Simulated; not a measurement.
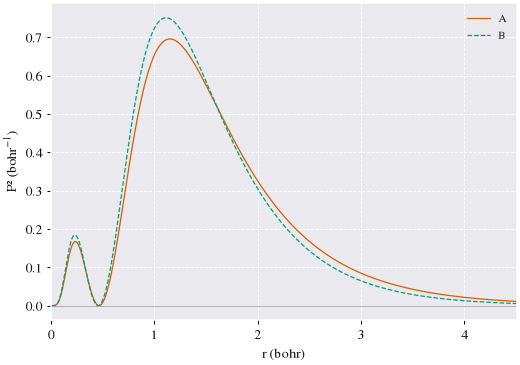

Two nuclei with the same 45 electrons, [Kr] 4d8 5s1 (open shells shared over both j by 2j + 1), were computed: Rh; Z = 45.5 with 45 electrons. The calculation used the in-house radial solver at this level: Dirac Kohn-Sham, BLYP, spin-unpolarised, spherical densities, finite nucleus.

The plot shows P² of the 4d5/2 orbital in both runs (large components where relativistic).

**Assign A and B.**

A is Rh (⟨r⟩ = 1.61 bohr, eigenvalue −5.67 eV); B is Z = 45.5 with 45 electrons (⟨r⟩ = 1.50 bohr, eigenvalue −11.2 eV). The larger nuclear charge pulls the orbital in.

Of two timed runs behind this, the shorter took 0.16 s of wall time and the longer 0.17 s, on one thread (processor not recorded).
